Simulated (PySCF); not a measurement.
# CH6FNSi (SMILES NC(F)[SiH3]) at 4 levels

Wanted: a comparison of 4 runs (HF/def2-SVP, B3LYP/6-31G*, PBE0/def2-SVP, MP2/def2-SVPD) of CH6FNSi. 

Program for the calculation: PySCF 2.14.0.

**1. The system as given**

CH6FNSi has 10 atoms, charge 0, and is taken as a singlet. As SMILES, `NC(F)[SiH3]`. The coordinates come from a PBE0-D4/def2-TZVP relaxation. This is one conformer, not always the lowest.

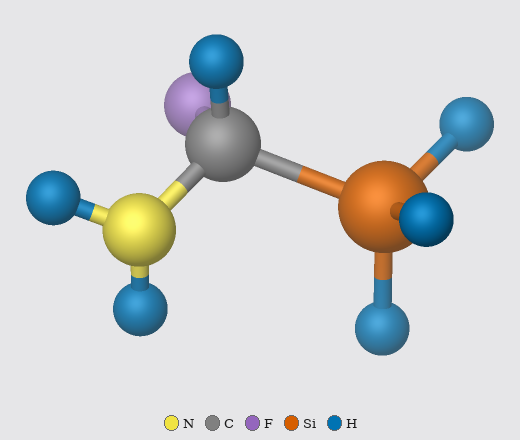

The structure, seen from a chosen angle (nitrogen yellow, carbon grey, fluorine purple, silicon orange, hydrogen blue).

**2. Energy and gradient at HF/def2-SVP (run 1)**

Contents of job.py:

```python
import pyscf.grad
from pyscf import gto

mol = gto.Mole()
mol.atom = '''
N     -0.709300     1.106200    -0.683700
C      0.455500     0.478500    -0.215300
F      1.309800     0.039200    -1.266300
Si     0.043500    -1.040200     0.858700
H     -1.314600     0.492200    -1.210300
H     -0.533600     1.953500    -1.206700
H      1.050900     1.206200     0.345400
H     -0.942300    -1.872100     0.117600
H     -0.551100    -0.588800     2.142400
H      1.274200    -1.825900     1.121100
'''
mol.verbose = 4
mol.basis = 'def2-svp'
mol.charge = 0
mol.spin = 0
mol.max_memory = 1860
mol.build()

calc0 = mol.RHF()
calc0.conv_tol = 1e-10
calc0.kernel()
if not calc0.converged:
    calc0 = calc0.newton().run(calc0.mo_coeff, calc0.mo_occ)

e_tot = calc0.e_tot
print('Final energy', e_tot)
grad = calc0.Gradients().kernel()
dip = calc0.dip_moment()
pop, q = calc0.mulliken_pop()
```

Command:

```bash
OMP_NUM_THREADS=1 python job.py
```

Log:

```text
PySCF version 2.14.0

[... 66 lines left out ...]
converged SCF energy = -483.923097122086
Final energy -483.92309712208623
[... 11 lines left out ...]
Dipole moment(X, Y, Z, Debye): -1.01903,  0.81030,  0.32376
[... 101 lines left out ...]
charge of    9H =     -0.13357
```

Run time: 18 s. Hardware: 1 thread of Intel Xeon at 2.50GHz (Skylake/Cascade Lake), shared host; peak memory 0.18 GiB.

**3. Energy and gradient at B3LYP/6-31G(d) (Cartesian functions) (run 2)**

Contents of run.py:

```python
# NC(F)[SiH3]
from pyscf import gto, dft

mol = gto.M(
    atom=[
    ('N', (-0.709300, 1.106200, -0.683700)),
    ('C', (0.455500, 0.478500, -0.215300)),
    ('F', (1.309800, 0.039200, -1.266300)),
    ('Si', (0.043500, -1.040200, 0.858700)),
    ('H', (-1.314600, 0.492200, -1.210300)),
    ('H', (-0.533600, 1.953500, -1.206700)),
    ('H', (1.050900, 1.206200, 0.345400)),
    ('H', (-0.942300, -1.872100, 0.117600)),
    ('H', (-0.551100, -0.588800, 2.142400)),
    ('H', (1.274200, -1.825900, 1.121100)),
],
    basis='6-31g*',
    spin=0,
    verbose=3,
    max_memory=1860,
    cart=True,
)

myscf = dft.RKS(mol, xc='b3lyp')
myscf.conv_tol = 1e-10
myscf.grids.level = 5
myscf.kernel()
if not myscf.converged:
    myscf = myscf.newton().run(myscf.mo_coeff, myscf.mo_occ)

e_tot = myscf.e_tot
print('E(%s) = %.9f' % ('B3LYP', e_tot))
grad = myscf.nuc_grad_method().kernel()
myscf.analyze()
```

Command:

```bash
OMP_NUM_THREADS=1 python run.py
```

Log:

```text
converged SCF energy = -485.781501327682
[... 13 lines left out ...]
MO #4   energy= -10.2709755096191  occ= 2
[... 8 lines left out ...]
MO #13  energy= -0.510875992701845 occ= 2
[... 8 lines left out ...]
MO #22  energy= 0.0335969088905532 occ= 0
[... 8 lines left out ...]
MO #31  energy= 0.236428442721174  occ= 0
[... 8 lines left out ...]
MO #40  energy= 0.682195499731807  occ= 0
[... 8 lines left out ...]
MO #49  energy= 1.00318209536348   occ= 0
[... 8 lines left out ...]
MO #58  energy= 1.52576170018676   occ= 0
[... 8 lines left out ...]
MO #67  energy= 2.23594600210648   occ= 0
[... 8 lines left out ...]
MO #76  energy= 4.32823949982693   occ= 0
[... 11 lines left out ...]
Dipole moment(X, Y, Z, Debye): -0.82320,  0.86149, -0.13999
```

It took 58 s on 1 thread of Intel Xeon at 2.50GHz (Skylake/Cascade Lake), shared host; peak memory 0.75 GiB.

Run 3 isn't shown in full; the table further down has it.

**4. Energy and gradient at MP2/def2-SVPD (run 4)**

Contents of input.py:

```python
import pyscf.grad
from pyscf import gto, mp

mol = gto.M(
    atom='''
N   -0.709300   1.106200  -0.683700
C    0.455500   0.478500  -0.215300
F    1.309800   0.039200  -1.266300
Si   0.043500  -1.040200   0.858700
H   -1.314600   0.492200  -1.210300
H   -0.533600   1.953500  -1.206700
H    1.050900   1.206200   0.345400
H   -0.942300  -1.872100   0.117600
H   -0.551100  -0.588800   2.142400
H    1.274200  -1.825900   1.121100
''',
    charge=0,
    basis='def2-svpd',
    verbose=4,
    max_memory=1860,
)

hf = mol.RHF()
hf.conv_tol = 1e-10
hf.kernel()
if not hf.converged:
    hf = hf.newton().run(hf.mo_coeff, hf.mo_occ)

pt = mp.MP2(hf, frozen=8).run()
e_final = pt.e_tot
print('Final energy', e_final)
grad = pt.Gradients().kernel()
hf.analyze()
```

Command:

```bash
OMP_NUM_THREADS=1 python input.py
```

Log:

```text
PySCF version 2.14.0

[... 89 lines left out ...]
Two-electron Coulomb Energy =          401.827314012054899
[... 18 lines left out ...]
MO #16  energy= -0.6415548963002   occ= 2
[... 16 lines left out ...]
MO #33  energy= 0.235613714007444  occ= 0
[... 16 lines left out ...]
MO #50  energy= 0.44745003273646   occ= 0
[... 16 lines left out ...]
MO #67  energy= 0.704206527876996  occ= 0
[... 16 lines left out ...]
MO #84  energy= 1.11921137158405   occ= 0
[... 16 lines left out ...]
MO #101 energy= 1.9125418246185    occ= 0
[... 16 lines left out ...]
MO #118 energy= 2.52561241634028   occ= 0
[... 16 lines left out ...]
MO #135 energy= 4.28540812727242   occ= 0
[... 148 lines left out ...]
Dipole moment(X, Y, Z, Debye): -1.01189,  0.76910,  0.39440
```

Wall time 2.1 min (1 thread of Intel Xeon at 2.50GHz (Skylake/Cascade Lake), shared host); peak memory 2 GiB.

**5. Overview of the runs**

| run | level | Cartesian functions | integration grid | energy (Eh) | dipole moment (D) of the reference | HOMO energy (eV) | LUMO energy (eV) | wall time |
| --- | --- | --- | --- | --- | --- | --- | --- | --- |
| 1 | HF/def2-SVP | no | – | -483.923097 | 1.34 | -11.66 | 4.26 | 18 s |
| 2 | B3LYP/6-31G* (Cartesian functions) | yes | 5 | -485.781501 | 1.20 | -7.31 | 0.91 | 58 s |
| 3 | PBE0/def2-SVP | no | 5 | -485.215539 | 1.31 | -7.75 | 1.08 | 93 s |
| 4 | MP2/def2-SVPD | no | – | -484.571513 | 1.33 | -11.78 | 2.48 | 2.1 min |

**6. Summary of results**

| quantity | value |
| --- | --- |
| run 4: total energy | -484.57151 Eh |
| run 4: dipole moment (Hartree–Fock density) | 1.33 D |
| run 4: HOMO energy (Hartree–Fock orbitals) | -11.78 eV |
| run 4: LUMO energy (Hartree–Fock orbitals) | 2.48 eV |
| run 4: HOMO–LUMO gap (Hartree–Fock orbitals) | 14.26 eV |
| run 4: correlation energy (8 core orbitals frozen) | -630.8 mEh |
| run 4: largest force on an atom | 0.514 eV/Å |

**Reading.** Over runs 1, 2, 3 the dipole moment (its size) runs from 1.20 D (B3LYP/6-31G*) to 1.34 D (HF/def2-SVP). The two ends differ in method and basis. Over runs 1, 2, 3 the HOMO–LUMO gap runs from 8.22 eV (B3LYP/6-31G*) to 15.92 eV (HF/def2-SVP). Totals of different functionals can't be ranked against each other. All runs together took 4.9 min, the longest 2.1 min.
